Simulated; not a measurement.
# Calculations on BH2F

## 1. Relaxation

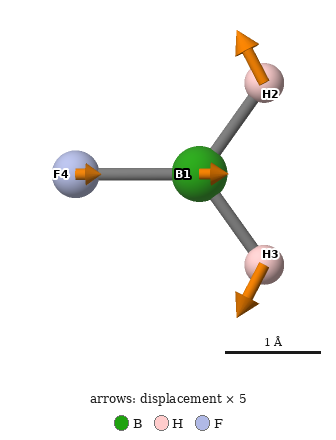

This is a relaxation of BH2F. The starting structure is drawn; orange arrows show the displacements, magnified 5 times. The two geometries are superimposed by the best rigid fit.

The picture is a ball-and-stick view, seen face on.

The run was meant to prepare an end point of a later path (reaction) calculation, from a guessed geometry; whether the relaxed structure still is that end point isn't judged here.

All numbers below come from an electronic-structure code, RKS PBE0-D4/def2-SVP.

Input
```yaml
crystal:
  periodic: [false, false, false]
  atoms:
    - { symbol: B, position_ang: [0.261958, 0.0, 0.151259] }
    - { symbol: H, position_ang: [0.376043, 0.0, 1.32281] }
    - { symbol: H, position_ang: [1.333614, 0.0, -0.33567] }
    - { symbol: F, position_ang: [-0.871716, 0.0, -0.503299] }
basis:
  gaussian: { orbitals: def2-SVP }
hamiltonian:
  xc: pbe0
  dispersion: d4
relax:
  f_tol: 0.03
  max_steps: 50
```

Command:
```bash
dft run input.yaml --threads 1 --pin off --max-ram 2048MiB --backend cpu --events-out ev --progress --plain --runs-dir out
```

**Describe the change and its energy.**

The largest moves after the best rigid fit, 0.13 Å, are those of H2 and H3. Largest moves by element: H 0.13 Å, B 0.06 Å, F 0.06 Å. Among the contacts that change: B1–H2 1.177 → 1.209 Å, B1–F4 1.309 → 1.316 Å. Among the angles between lasting bonds that change: H2–B1–H3 108.9° → 124.4°, H2–B1–F4 125.6° → 117.8°. The energy falls by 17.1 kJ/mol in 4 accepted moves (5 points after the start). Largest force component: 1.3 eV/Å at the start, 0.0014 eV/Å at the end. The line search rejected the trial step at point 2 of the run, counted from 0. Cost: 2.1 s on 1 thread of Intel(R) Xeon(R) 6975P-C (Granite Rapids), with other jobs on the host, peak memory 0.11 GiB.

## 2. Relaxation

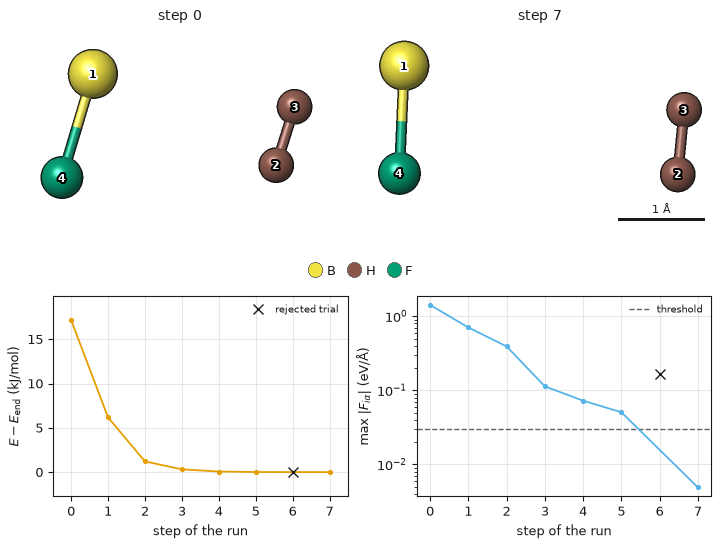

First and last geometry of a relaxation of BH$_{2}$F, with the history of the run. The picture is a ball-and-stick view, seen face on.

The run was meant to prepare an end point of a later path (reaction) calculation, from a guessed geometry; whether the relaxed structure still is that end point isn't judged here.

Theory: RKS PBE0-D4/def2-SVP.

Input file:
```yaml
crystal:
  periodic: [false, false, false]
  atoms:
    - { symbol: B, position_ang: [-0.21651, 2.8e-05, -0.972647] }
    - { symbol: H, position_ang: [0.975431, 4.6e-05, 1.110709] }
    - { symbol: H, position_ang: [1.533856, -4.7e-05, 0.661188] }
    - { symbol: F, position_ang: [-1.192877, -2.7e-05, -0.16415] }
basis:
  gaussian: { orbitals: def2-SVP }
hamiltonian:
  xc: pbe0
  dispersion: d4
relax:
  f_tol: 0.03
  max_steps: 50
```

Command:
```bash
dft run input.yaml --threads 1 --pin off --max-ram 2048MiB --backend cpu --events-out ev --progress --plain --runs-dir out
```

> Did the run converge, and what did it change?

It converged. The energy falls by 17.2 kJ/mol in 6 accepted moves (7 points after the start). The largest force component goes from 1.4 to 0.0049 eV/Å. The line search rejected the trial step at point 6 of the run, counted from 0. The largest move after the best rigid fit is that of B1, 0.58 Å. Largest moves by element: B 0.58 Å, H 0.50 Å, F 0.27 Å. Among the contacts that change: H2–H3 0.717 → 0.761 Å, B1–F4 1.268 → 1.263 Å.

Limits of the set-up: the start holds two separate molecules, 2.4 Å apart at their closest, whose relative position is a soft coordinate.

## 3. Path

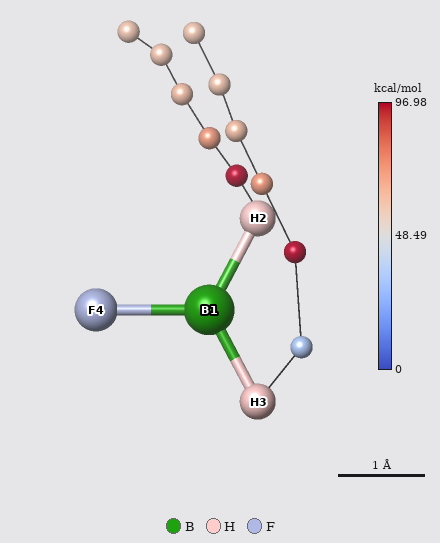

NEB run on BH2F. Images are numbered from 0 (start) to 6 (end). The start is drawn whole; smaller spheres mark the moving atoms (H) in the later images, joined by lines and coloured by the energy of the image relative to the start. A ball-and-stick model, seen at a tilt.

The calculation used an electronic-structure code, RKS PBE0-D4/def2-SVP. Set-up: 5 movable images; climbing image; force threshold 0.05 eV/Å; iteration limit 60; starting path through a guess of the saddle point.

Q: Describe the path and its energy.

A: Breaking: B1–H2 (1.21 → 1.62 at the top → 3.45 Å), B1–H3 (1.21 → 1.23 at the top → 3.32 Å). Forming: H2–H3 (2.14 → 1.12 at the top → 0.76 Å). Forward barrier 97.0 kcal/mol, backward barrier 35.9 kcal/mol, with image 2 at the top; the reaction energy is +61.1 kcal/mol. The band converged in 14 iterations. The largest component of the band force went from 36 to 0.028 eV/Å. The climbing image converged on the top of the path. Its vibrational analysis gives one imaginary mode (1549i cm⁻¹), as a transition state must have.
